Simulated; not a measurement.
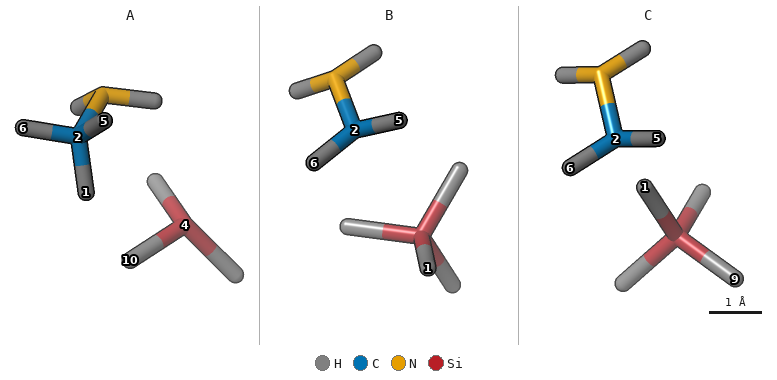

Three geometries of CH8NSi (multiplicity 2): a saddle point and the two minima that it joins, in shuffled order. The picture is a stick view, seen from a free direction. Sticks join atoms that are closer than about 1.2 times the sum of their covalent radii (a little more with hydrogen).

Stationary points at PBE0-D4/def2-TZVP, single-point energies with CCSD(T)/CBS (def2-TZVPP where no basis is named). The energies are electronic, without zero-point or thermal terms, and both ends are the minima reached downhill from the saddle, with any fragments still in contact. CCSD(T)/CBS stands for a frozen-core estimate: MP2 correlation extrapolated from def2-TZVPP and def2-QZVPP, CCSD(T) minus MP2 from the smaller set.

Question: Identify the saddle point and describe the reaction.

Answer: Frame C is the saddle point. Counted by bonded pieces, A holds CH₅N + SiH₃ and B holds CH₄N + SiH₄. From A over the saddle to B, a bond forms: H–Si (3.44 → 1.68 → 1.48 Å). A bond breaks: C–H (1.10 → 1.51 → 3.09 Å). The saddle has one imaginary mode, 1154i cm⁻¹. With CCSD(T)/CBS the barrier is 0.72 eV from A and 0.61 eV from B, and B lies 0.11 eV above A.

Run times: 3 of the runs behind this (PBE0-D4/def2-TZVP vibrational analysis; inputs of 11 atoms) took 82 to 84 s of wall time each, on 4 threads of Arm Neoverse V1. Launch command: `dft run in.yaml --threads 4 --pin off --events-out ev --progress --plain --max-ram 9574MiB`. The hosts were shared, so the times are rough. The program was a development build.
